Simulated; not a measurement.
## Run report: Ge, geometry relaxation

The run: geometry relaxation of Ge (Fd-3m, 2 atoms in the cell). Method and program: DFT, PBEsol, PAW with the program's default frozen-core files, scalar-relativistic, no spin polarisation.

The structure was built on a prototype by a generator; it need not be a known phase. It belongs to a series of runs on one base structure; here: bulk cell relaxed. Figures and captions count atoms from 1; the log counts them from 0 in places.

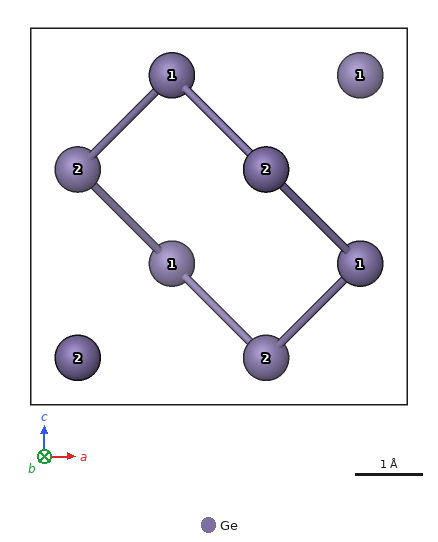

Figure 1. The starting structure (ball-and-stick view of the cell 4 times as large as that of the calculation, set on its symmetry axes, along the b axis; atoms are numbered from 1 in the order of the input). Near neighbours in the crystal (not all of them lie inside the picture): Ge has 4 Ge at 2.46 Å.

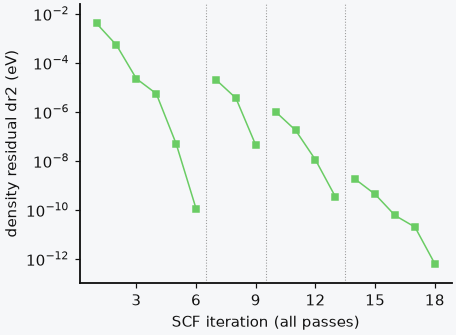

Figure 2. Convergence of the self-consistent field: density residual dr2 against the SCF iteration. The dotted lines part the SCF passes of the relaxation: geometry steps, rejected trials and re-solves on a re-selected basis. The passes take 6, 3, 4 and 5 iterations.

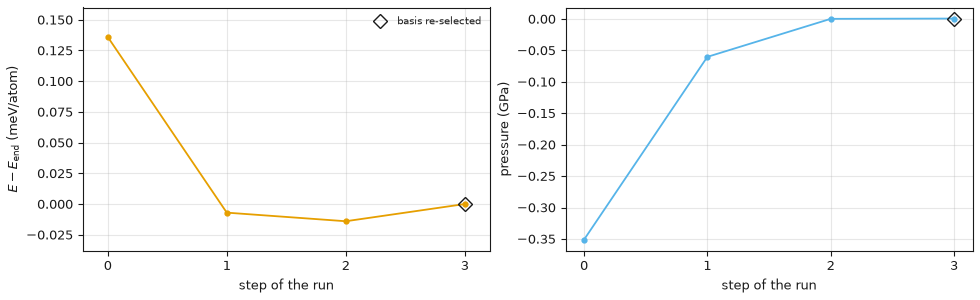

Figure 3. Progress of the relaxation, step by step (the first geometry is step 0 here and step 1 in the log). No atom moves by more than 0.005 Å relative to the cell. The volume changes by −0.5 %, with a = b = c 5.686 → 5.676 Å (−0.2 %). Among the contacts that change: Ge1–Ge2 2.462 → 2.458 Å. The space group stays Fd-3m (No. 227). After 2 geometry steps the energy has fallen by 0.1 meV per atom. All forces vanish by symmetry, so only the cell relaxes. The pressure goes from −0.35 to 0.00 GPa. A last SCF at the same geometry on a re-selected plane-wave basis shifts the energy by +0.0 meV per atom. (Atoms are counted from 1 in the order of the input.)

The input and output of the run follow.

Input file
```yaml
crystal:
  lattice:
    - [0.0, 2.8427949738, 2.8427949738]
    - [2.8427949738, 0.0, 2.8427949738]
    - [2.8427949738, 2.8427949738, 0.0]
  atoms:
    - { symbol: Ge, position: [-0.125, -0.125, -0.125] }
    - { symbol: Ge, position: [0.125, 0.125, 0.125] }
kpoints:
  mp_grid: { grid: [10, 10, 10] }
scf:
  occupations: { method: fermi_dirac, width: 0.02 }
hamiltonian:
  xc: pbesol
  pseudopotentials: { kind: paw }
output:
  forces: true
  stress: true
relax:
  f_tol: 0.005
  max_steps: 40
  cell: {}
```

Run as:
```bash
dft run input.yaml --threads 1 --pin off --max-ram 3584MiB --backend cpu --events-out ev --progress --plain --runs-dir out
```

Log
```
Engine: dft, x86_64-unknown-linux-gnu
Pseudopotentials: kind: paw
Pseudopotential: Ge, paw, valence charge 14, recommended cutoff 420 eV (normal), Ge.paw
Functional definition: PBEsol
  exchange = pbesol_x
  correlation = pbesol_c
Crystal: 2 atoms, lattice volume = 45.948 Å³
Basis set: ecut = 420 eV, 893 PW (Γ), exchange–correlation on 54×54×54 points (8 copies of the dense FFT grid, shifted against one another)
Bands: 18, of which v1, the nominal top of the filled ones, is band 14 counted from 1 (13 counted from 0)
Symmetry: 48 space group operations
Space group: Fd-3m (ITA 227), of the structure as read, at distance tolerance 3.6e-5 Å
k-points: 47 of 1000
Non-local potential: Ge, projectors of the file, l = 0: 2, l = 1: 2, l = 2: 3, l = 3: 1
PAW form: soft (Blöchl's): semilocal exchange-correlation on the pseudo side does not see the compensation charge
PAW frozen core: Ge, regenerated for the run's functional, and the local potential with it (the file was generated under x = pbe(κ = 0.804, μ = 0.2195149727645171), c = pbe(β = 0.06672455060314922))
PAW one-centre angular grid: Ge, 590 points (default); XC on 64 Gauss nodes
Initial density: superposition of atomic densities (neutral atoms: chi_scale 0, normalization atom), corrected by the library's trained network
Initial wavefunctions: pseudopotential atomic-orbital guess
Functional: x = pbesol(κ = 0.804, μ = 0.12345679012345678), c = pbesol(β = 0.046)
SCF iter   1: F=—  HF=-8506.991532 eV  |F-HF|=—  |Δ(HF+E_count)|=         —  Δρ=2.67e-3  dr2=4.02e-3  ethr=1.77e-3  ⟨swp⟩=6.0  Hψ=3925  notcnv=0
preconditioner: auto → none  [insulator: Δε(μ)=0.068 eV  Ē_g=23.293 eV  σ=0.020 eV  W_gap=0.55  n_scr=14 (ndim 8)  ℏωp=29.0 eV  f_vac=0.077  D(μ)=0.09/eV (n_scr^D=0)  ε∞_Penn≈2.5]
SCF iter   2: F=—  HF=-8506.990260 eV  |F-HF|=—  |Δ(HF+E_count)|=   1.27e-3  Δρ=1.19e-3  dr2=5.26e-4  ethr=1.43e-5  ⟨swp⟩=2.0  Hψ=1597  notcnv=0
SCF iter   3: F=—  HF=-8506.990392 eV  |F-HF|=—  |Δ(HF+E_count)|=   1.32e-4  Δρ=2.44e-4  dr2=2.25e-5  ethr=1.88e-6  ⟨swp⟩=2.0  Hψ=1567  notcnv=0
SCF iter   4: F=—  HF=-8506.990396 eV  |F-HF|=—  |Δ(HF+E_count)|=   3.52e-6  Δρ=1.47e-4  dr2=5.51e-6  ethr=8.04e-8  ⟨swp⟩=2.0  Hψ=1507  notcnv=0
SCF iter   5: F=—  HF=-8506.990392 eV  |F-HF|=—  |Δ(HF+E_count)|=   4.16e-6  Δρ=1.45e-5  dr2=4.94e-8  ethr=1.97e-8  ⟨swp⟩=2.0  Hψ=1505  notcnv=0
SCF iter   6: F=-8506.990392 eV  HF=-8506.990392 eV  |F-HF|=1.49e-10  |Δ(HF+E_count)|=   1.32e-8  Δρ=6.48e-7  dr2=1.12e-10  ethr=1.77e-10  ⟨swp⟩=4.0  Hψ=2987  notcnv=0
SCF 1 converged in 6 iterations: F = -8506.990392 eV  dr2 = 1.12e-10
  greatest PAW one-centre occupation: 0.998 electrons in one spin orbital (limit 2), on the Ge atom at site 1 (counted from 0), in its partial waves of l = 2
relax step   1: F+E_penalty+E_count = -8506.99039158 eV  Δ(F+E_penalty+E_count) = +0.000e0 eV  max|allowed force component| = 9.252e-18 eV/Å  Δτ_max = 0.0000 Å  P = -0.351 GPa  Ω = 45.948 Å³  (6 SCF iters, dr2 threshold 1.00e-7 eV, accepted)
Crystal: 2 atoms, lattice volume = 45.748 Å³
Initial density: handed on by an earlier stage of this run
Initial wavefunctions: those handed on with the density
iter 1 solved again at ethr=8.88e-8 eV; its pass at ethr=3.10e-3 eV (dr2=2.49e-5 eV) is discarded
SCF iter   1: F=—  HF=-8506.990676 eV  |F-HF|=—  |Δ(HF+E_count)|=         —  Δρ=1.93e-4  dr2=2.04e-5  ethr=8.88e-8  ⟨swp⟩=2.0  Hψ=4648  notcnv=0
preconditioner: auto → none  [insulator: Δε(μ)=0.086 eV  Ē_g=23.364 eV  σ=0.020 eV  W_gap=0.61  n_scr=14 (ndim 8)  ℏωp=29.1 eV  f_vac=0.059  D(μ)=0.08/eV (n_scr^D=0)  ε∞_Penn≈2.5]
SCF iter   2: F=—  HF=-8506.990678 eV  |F-HF|=—  |Δ(HF+E_count)|=   1.32e-6  Δρ=8.77e-5  dr2=3.64e-6  ethr=7.28e-8  ⟨swp⟩=1.0  Hψ=846  notcnv=0
SCF iter   3: F=-8506.990678 eV  HF=-8506.990678 eV  |F-HF|=6.11e-8  |Δ(HF+E_count)|=   4.77e-7  Δρ=1.72e-5  dr2=4.37e-8  ethr=7.14e-10  ⟨swp⟩=3.0  Hψ=3377  notcnv=0
SCF 2 converged in 3 iterations: F = -8506.990678 eV  dr2 = 4.37e-8
relax step   2: F+E_penalty+E_count = -8506.99067812 eV  Δ(F+E_penalty+E_count) = -2.865e-4 eV  max|allowed force component| = 6.939e-17 eV/Å  Δτ_max = 0.0000 Å  P = -0.060 GPa  Ω = 45.748 Å³  energy of the carried Pulay correction = +2.902e-5 eV  (3 SCF iters, dr2 threshold 2.00e-7 eV, accepted)
Crystal: 2 atoms, lattice volume = 45.707 Å³
iter 1 solved again at ethr=3.75e-9 eV; its pass at ethr=3.10e-3 eV (dr2=1.05e-6 eV) is discarded
SCF iter   1: F=—  HF=-8506.990689 eV  |F-HF|=—  |Δ(HF+E_count)|=         —  Δρ=4.75e-5  dr2=1.00e-6  ethr=3.75e-9  ⟨swp⟩=2.0  Hψ=4648  notcnv=0
preconditioner: auto → none  [insulator: Δε(μ)=0.088 eV  Ē_g=23.368 eV  σ=0.020 eV  W_gap=0.62  n_scr=14 (ndim 8)  ℏωp=29.1 eV  f_vac=0.059  D(μ)=0.08/eV (n_scr^D=0)  ε∞_Penn≈2.5]
SCF iter   2: F=—  HF=-8506.990692 eV  |F-HF|=—  |Δ(HF+E_count)|=   2.65e-6  Δρ=2.10e-5  dr2=1.77e-7  ethr=3.58e-9  ⟨swp⟩=2.0  Hψ=1505  notcnv=0
SCF iter   3: F=—  HF=-8506.990692 eV  |F-HF|=—  |Δ(HF+E_count)|=   6.63e-8  Δρ=6.97e-6  dr2=1.10e-8  ethr=6.31e-10  ⟨swp⟩=2.4  Hψ=1493  notcnv=0
SCF iter   4: F=-8506.990692 eV  HF=-8506.990692 eV  |F-HF|=2.96e-10  |Δ(HF+E_count)|=   3.06e-9  Δρ=1.26e-6  dr2=3.44e-10  ethr=3.25e-11  ⟨swp⟩=4.0  Hψ=2920  notcnv=0
SCF 3 converged in 4 iterations: F = -8506.990692 eV  dr2 = 3.44e-10
relax step   3: F+E_penalty+E_count = -8506.99069196 eV  Δ(F+E_penalty+E_count) = -1.384e-5 eV  max|allowed force component| = 6.765e-17 eV/Å  Δτ_max = 0.0000 Å  P = +0.000 GPa  Ω = 45.707 Å³  energy of the carried Pulay correction = +3.503e-5 eV  (4 SCF iters, dr2 threshold 9.09e-9 eV, accepted)
Initial wavefunctions: pseudopotential atomic-orbital guess (no wavefunctions were taken with the density)
iter 1 solved again at ethr=2.67e-7 eV; its pass at ethr=3.10e-3 eV (dr2=7.48e-5 eV) is discarded
SCF iter   1: F=—  HF=-8506.990661 eV  |F-HF|=—  |Δ(HF+E_count)|=         —  Δρ=3.39e-6  dr2=1.78e-9  ethr=2.67e-7  ⟨swp⟩=3.0  Hψ=5960  notcnv=0
eigensolver tolerance schedule: the retry pair's looser diagonalisation over-reported the residual by 42118.38 of it (diagonalisation noise at an unbounded share of the residual, at the tolerance the schedule requests for it); recorded, not acted on — ethr = c·dr2/N_el stays at c = 1.0e-1
preconditioner: auto → none  [insulator: Δε(μ)=0.088 eV  Ē_g=23.367 eV  σ=0.020 eV  W_gap=0.62  n_scr=14 (ndim 8)  ℏωp=29.1 eV  f_vac=0.058  D(μ)=0.08/eV (n_scr^D=0)  ε∞_Penn≈2.5]
SCF iter   2: F=—  HF=-8506.990664 eV  |F-HF|=—  |Δ(HF+E_count)|=   2.75e-6  Δρ=1.76e-6  dr2=4.31e-10  ethr=6.34e-12  ⟨swp⟩=3.3  Hψ=2046  notcnv=0
SCF iter   3: F=—  HF=-8506.990664 eV  |F-HF|=—  |Δ(HF+E_count)|=  5.53e-10  Δρ=5.36e-7  dr2=5.90e-11  ethr=1.54e-12  ⟨swp⟩=2.0  Hψ=1499  notcnv=0
SCF iter   4: F=—  HF=-8506.990664 eV  |F-HF|=—  |Δ(HF+E_count)|=  9.09e-12  Δρ=2.48e-7  dr2=1.99e-11  ethr=1.00e-12  ⟨swp⟩=5.1  Hψ=3674  notcnv=0
SCF iter   5: F=-8506.990664 eV  HF=-8506.990664 eV  |F-HF|=1.82e-12  |Δ(HF+E_count)|=  3.27e-11  Δρ=4.21e-8  dr2=6.29e-13  ethr=1.00e-12  ⟨swp⟩=5.0  Hψ=3492  notcnv=0
SCF 4 converged in 5 iterations: F = -8506.990664 eV  dr2 = 6.29e-13
relax step   4: F+E_penalty+E_count = -8506.99066408 eV  Δ(F+E_penalty+E_count) = +2.788e-5 eV  max|allowed force component| = 5.840e-17 eV/Å  Δτ_max = 0.0000 Å  P = +0.001 GPa  Ω = 45.707 Å³  stress off target by 6.44e-4 GPa  SCF on the basis re-selected at this cell (its energy is not comparable with the rows above)  (5 SCF iters)
basis re-selected at this cell: Δ(F+E_penalty+E_count) = +2.788e-5 eV, ΔP = +0.000 GPa vs the last step (what re-selecting the basis moved, of the pressure what is left beyond the Pulay correction that the steps carried, after the strain that the cell walked since its last selection, with what the two solves' SCF thresholds leave and, on support functions, any second-order correction that the steps lacked; it is no measure of the basis error at this ecutwfc). This SCF's stress stands 6.44e-4 GPa from its target on what of the cell is left free (relax.cell.stress_tol is 5.00e-2 GPa) and its largest allowed force component is 5.84e-17 eV/Å (relax.f_tol is 5.00e-3 eV/Å): within both
SCF converged after 5 iterations
Free energy (F): -8506.990664 eV
Harris-Foulkes:  -8506.990664 eV  (|F-HF|=1.82e-12)
Internal energy: -8506.990567 eV  (E = F + TS)
E sigma→0 (E₀):  -8506.990616 eV
Entropy (-TS):   -0.000097 eV (-0.049 meV/atom)
Fermi energy:    8.328757 eV
--- Per-component energies (eV) ---
  E_band       = -305.463745
  E_kinetic    = 222.997483
  E_local      = -4957.806296  (includes V_loc(G=0)·N_el)
  E_nonlocal   = 840.263543
  E_hartree    = 2172.532771
  E_xc         = -149.890364
  E_vxc        = -129.403095  (∫ρ·V_xc dr)
  E_paw        = -3958.223209  (= ΣΔE_a)
  E_vpaw       = -626.581660  (= ΣTr[D̂ρ^β])
  E_aug_tail   = 0.000812  (compensation charges beyond the density's cutoff)
  E_ewald      = -2678.701180
  E_core_change = 1.835872  (= ΣΔE_core)
  E_smearing   = -0.000097  (= −TS)
  E_closure    = -0.000000  (closes the sum)
  Σ components = -8506.990664   (vs F -8506.990664, Δ=0.00e0)
--- Forces (eV/Å), atoms counted from 1 ---
  atom   1  Ge    -0.00000000    -0.00000000    -0.00000000
  atom   2  Ge     0.00000000     0.00000000     0.00000000
  max |Σ_I F_I| component: 1.85e-17 eV/Å
--- Stress (GPa, compression-positive) ---
        0.000644       0.000000       0.000000
        0.000000       0.000644       0.000000
        0.000000       0.000000       0.000644
  P = ⅓ Tr σ = 0.0006 GPa (0.006 kbar)
--- Relaxed structure (3 steps of the walk, 3 accepted, 1 SCFs on fresh bases) ---
  F+E_penalty+E_count = -8506.99066408 eV   max|allowed force component| = 5.840e-17 eV/Å   (the final SCF, on the basis selected at the relaxed cell)
  cell:  # Å, volume = 45.7070 Å³
    - [7.260905146876217e-34, 2.837816439933067, 2.837816439933067]
    - [2.837816439933067, 4.203681927138862e-34, 2.837816439933067]
    - [2.837816439933067, 2.837816439933067, 2.165533113980626e-34]
  atoms:
    - { symbol: Ge, position: [-0.125, -0.125, -0.125] }
    - { symbol: Ge, position: [0.125, 0.125, 0.125] }
```

Trajectory as extended XYZ (Å, eV, eV/Å), 4 frames, from step=1 to step=4
```
2
Lattice="0.0000 2.8428 2.8428 2.8428 0.0000 2.8428 2.8428 2.8428 0.0000" Properties=species:S:1:pos:R:3:forces:R:3 step=1 energy=-8506.99039 pressure_GPa=-0.35
Ge   -0.7107   -0.7107   -0.7107    0.0000   0.0000   0.0000
Ge    0.7107    0.7107    0.7107    0.0000   0.0000   0.0000
2
Lattice="0.0000 2.8387 2.8387 2.8387 0.0000 2.8387 2.8387 2.8387 0.0000" Properties=species:S:1:pos:R:3:forces:R:3 step=2 energy=-8506.99068 pressure_GPa=-0.06
Ge   -0.7097   -0.7097   -0.7097    0.0000   0.0000   0.0000
Ge    0.7097    0.7097    0.7097    0.0000   0.0000   0.0000
2
Lattice="0.0000 2.8378 2.8378 2.8378 0.0000 2.8378 2.8378 2.8378 0.0000" Properties=species:S:1:pos:R:3:forces:R:3 step=3 energy=-8506.99069 pressure_GPa=0.00
Ge   -0.7095   -0.7095   -0.7095    0.0000   0.0000   0.0000
Ge    0.7095    0.7095    0.7095    0.0000   0.0000   0.0000
2
Lattice="0.0000 2.8378 2.8378 2.8378 0.0000 2.8378 2.8378 2.8378 0.0000" Properties=species:S:1:pos:R:3:forces:R:3 step=4 energy=-8506.99066 pressure_GPa=0.00
Ge   -0.7095   -0.7095   -0.7095    0.0000   0.0000   0.0000
Ge    0.7095    0.7095    0.7095    0.0000   0.0000   0.0000
```

Results in brief

| quantity | value |
| --- | --- |
| outcome | converged |
| space group (tolerance 0.01 Å) | Fd-3m (227) |
| electrons treated | 28 |
| free energy | −8506.9907 eV |
| Fermi energy | 8.329 eV |
| pressure | 0.00 GPa |
| final volume | 45.71 Å³ |
| largest force (length of the vector) at the end | under 0.001 eV/Å |
| final cell | a = 4.013 Å, b = 4.013 Å, c = 4.013 Å, α = 60.00°, β = 60.00°, γ = 60.00° |
| hardware | 1 thread of Intel Xeon (Granite Rapids), 64 GiB of memory available, shared host |
| wall time | 3.1 s |
| peak memory | 0.38 GiB |
